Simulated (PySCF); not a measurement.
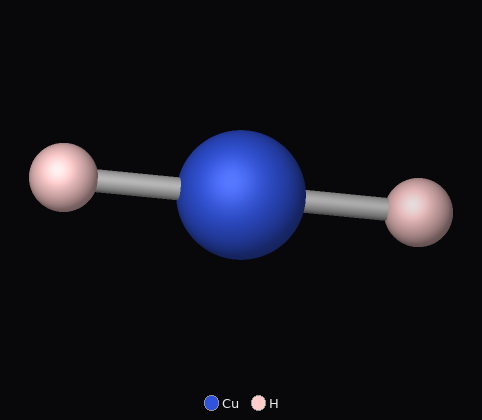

State: charge −1, singlet. The geometry was computed by an optimisation with PBE0-D3(BJ)/def2-SVP. No frequency run is at hand to confirm it as a minimum. Level of theory: CAM-B3LYP/def2-SVPD, gas phase (PySCF 2.14.0).

Computed properties:

The species is CuH2(-) (`[CuH2-]`).
- HOMO energy (Kohn–Sham orbital): −1.87 eV
- mean static polarisability: 54.1 bohr³

Run time: the TDDFT CAM-B3LYP/def2-SVPD run behind this (3 atoms in its input) took 2.9 s (wall time) on one thread (processor not recorded).
